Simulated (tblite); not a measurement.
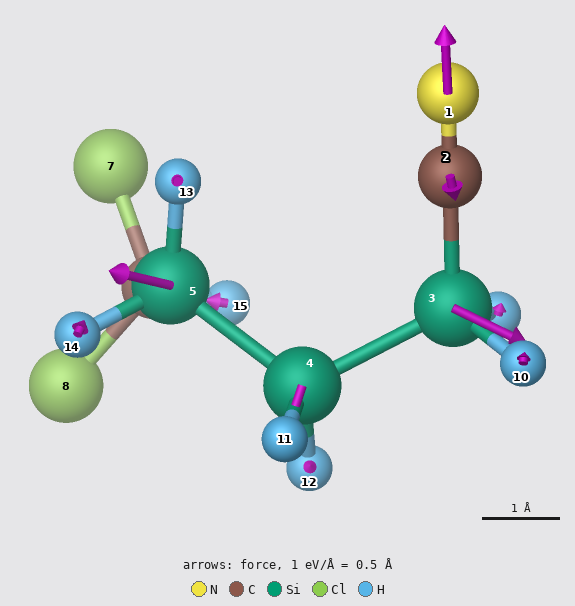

Starting geometry of C2H7Cl2NSi3 with the computed forces as purple arrows. The picture is a ball-and-stick view, seen at a tilt.

These are results of GFN2-xTB geometry optimisation, gas phase (tblite 0.8.0), not measurements. 

> What follows when this structure is relaxed?

It isn't relaxed: the largest force vector, on a Si atom, is 2.36 eV/Å. The final displacements have little in common with the starting forces (cosine between the two patterns 0.03). The largest move after the best rigid fit is that of a Cl atom, 2.81 Å. Largest moves by element: Cl 2.81 Å, H 2.23 Å, N 1.68 Å, C 1.17 Å, Si 0.48 Å. Some distances before and after: Si–Si 2.204 → 2.332 Å, Si–Si 2.219 → 2.325 Å, C–Si 1.858 → 1.933 Å, C–Si 1.817 → 1.868 Å. Among the angles between lasting bonds that change: C–Si–H 113.4° → 103.8°, Si–Si–H 106.1° → 115.4°, Si–Si–H 108.2° → 116.6°. Among other motions, groups turn about Si–Si by about 65°, C–Si by about 55°. Over 235 geometry steps the energy falls by 0.625 eV.

Time and hardware: the GFN2-xTB geometry optimisation behind this (15 atoms in its input) took 2.2 s of wall time on one thread of AMD EPYC 9R45, with a peak memory of 0.18 GiB. The host was shared with other jobs, which can slow a run.
